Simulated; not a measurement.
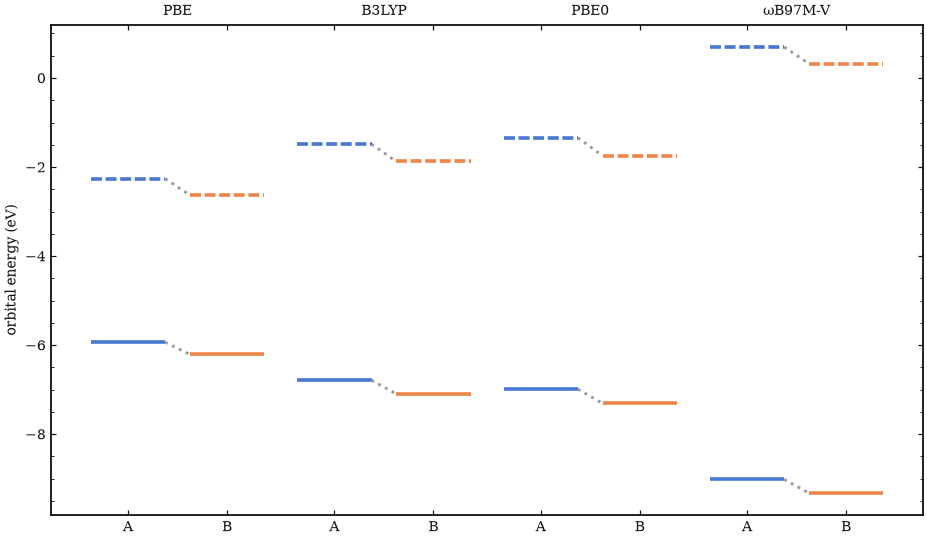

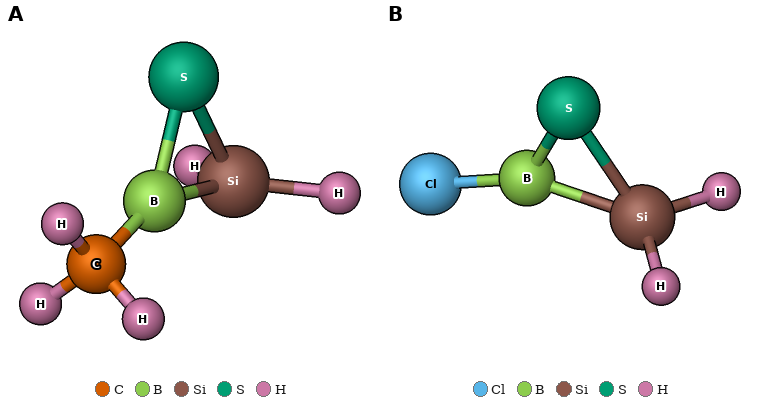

One change: A, CH₅BSSi (SMILES CB1[SiH2]S1), becomes B, BSiH₂SCl (SMILES ClB1[SiH2]S1). CH₃ on B is replaced by Cl. HOMO (solid) and LUMO (dashed) computed in def2-TZVPP at PBE0-D4/def2-TZVP geometries, both minima by their frequencies, gas phase. Empty levels above zero depend strongly on the basis.

What does the change do to HOMO and LUMO?

PBE: the HOMO falls by 0.28 eV, the LUMO falls by 0.37 eV, and the separation goes from 3.67 to 3.58 eV. B3LYP: the HOMO falls by 0.30 eV, the LUMO falls by 0.39 eV, and the separation goes from 5.31 to 5.22 eV. PBE0: the HOMO falls by 0.32 eV, the LUMO falls by 0.41 eV, and the separation goes from 5.65 to 5.56 eV. ωB97M-V: the HOMO falls by 0.31 eV, the LUMO falls by 0.37 eV, and the separation goes from 9.71 to 9.65 eV.

Do the functionals agree on the effect?

They agree on the direction for both levels; the HOMO shift lies between −0.32 and −0.28 eV and the LUMO shift between −0.41 and −0.37 eV, while the separations themselves differ by up to 6.1 eV between functionals.
